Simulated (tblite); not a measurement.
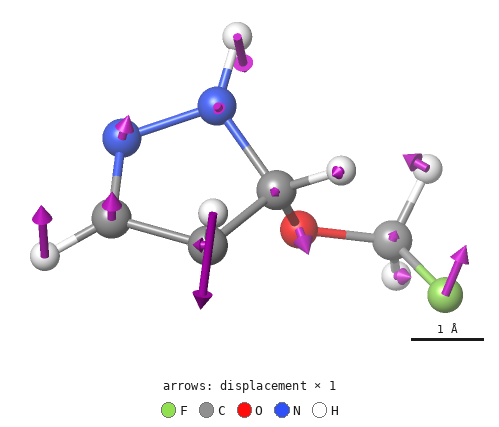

This is a relaxation of C4H6FN2O (multiplicity 2). The starting structure is drawn; purple arrows show the displacements, at their true length. The two geometries are superimposed by the best rigid fit.

The picture is a ball-and-stick view, seen at a tilt.

The calculation used tblite 0.8.0, GFN2-xTB geometry optimisation, gas phase. 

Q: What did the optimiser do to the structure, and how much energy did it gain?

A: The atom that moves furthest after the best rigid fit is an H atom (1.48 Å). Largest moves by element: H 1.48 Å, F 0.77 Å, C 0.46 Å, O 0.43 Å, N 0.38 Å. Near-neighbour distances that change, for instance: C–C 1.507 → 1.367 Å, N–N 1.409 → 1.336 Å, C–O 1.364 → 1.436 Å, C–H 1.130 → 1.068 Å. Bond angles that change, for instance: C–C–H 107.2° → 129.5°, C–C–H 105.5° → 123.8°, O–C–N 105.6° → 113.0°. Among other motions, torsion angles change about C–O by about 35°. The energy falls by 195.6 kJ/mol in 97 geometry steps. The run took 0.52 s on 1 thread of Arm Neoverse V1, on a shared host.
